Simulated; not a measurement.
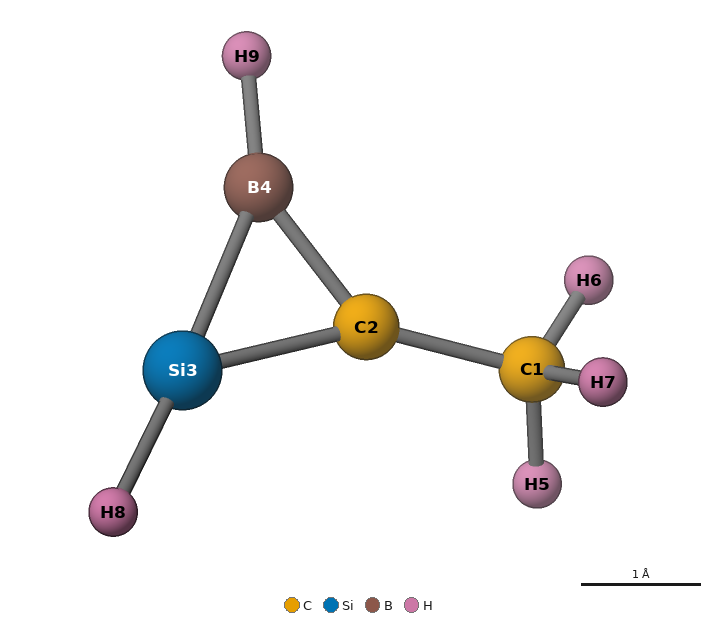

Orthographic view with a scale bar. The computed structure is the end point of a PBE0-D4/def2-TZVP optimisation. No frequency run is at hand to confirm it as a minimum.

Reconstruct the coordinates (Å) as seen: x to the right, y up, z towards the viewer, origin at the mean of the atomic positions.

```xyz
9
C2H5BSi
C    1.27  -0.33  -0.32
C   -0.12   0.02   0.03
Si  -1.67  -0.34   0.73
B   -1.03   1.20  -0.12
H    1.32  -1.30  -0.83
H    1.75   0.42  -0.95
H    1.87  -0.44   0.59
H   -2.26  -1.54   1.41
H   -1.13   2.31  -0.54
```

Timing: the PBE0-D4/def2-TZVP run behind this (9 atoms in its input) took 71 s on 2 threads of Arm Neoverse V2. The host was shared, so the time is rough. The program was a development build.
